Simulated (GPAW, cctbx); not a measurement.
# Structure factors of CaBr₂ by PBE, LDA and r²SCAN

CaBr₂ (space group P4₂/mnm, No. 136), a = 6.855 Å and c = 4.410 Å. The same cell was run with PBE, LDA and r²SCAN in GPAW, and the bars show how far three structure factors of the conventional cell lie from those by PBE. The cell and the atoms were relaxed with PBE first. Core electrons are frozen as in free atoms, for r²SCAN as in those by PBE.

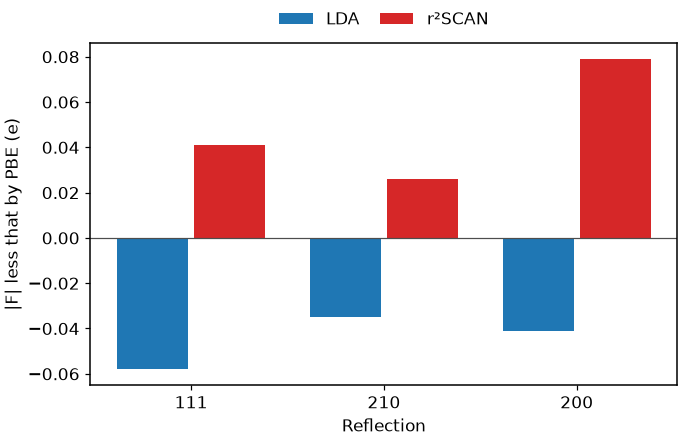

| functional | F(111) (e) | F(210) (e) | F(200) (e) |
| --- | --- | --- | --- |
| PBE | 107.470 | 69.243 | 63.705 |
| LDA | 107.412 | 69.208 | 63.664 |
| r²SCAN | 107.511 | 69.269 | 63.784 |

The largest difference is 0.079 e, by r²SCAN on 200. For comparison, bonding itself changes |F| of 200 by 0.211 e with PBE, so the functional matters on that scale. The structure is taken as given: this run doesn't tell whether it is the form that the compound takes at room conditions.

Unless a measurement is named, the values are calculated.

What the underlying runs cost (CaBr2), on shared hosts:

| program | run | level | atoms | k-mesh | cutoff | hardware | runs | wall time |
| --- | --- | --- | --- | --- | --- | --- | --- | --- |
| GPAW | SCF and density | PBE | 6 | 4×3×3 | 450 eV | 4 MPI ranks of Arm Neoverse V1 | 1 | 12 s |
| cctbx | structure factors | – | – | – | – | 1 thread of Arm Neoverse V1 | 3 | 0.32 to 0.84 s each |
| GPAW | SCF and density | LDA | 6 | 4×3×3 | 450 eV | 4 MPI ranks of Arm Neoverse V1 | 1 | 11 s |
| GPAW | SCF and density | r2SCAN | 6 | 4×3×3 | 450 eV | 4 MPI ranks of Arm Neoverse V1 | 1 | 90 s |

Each time is that of one step. Some steps read the files of earlier runs, which need not all be listed here.
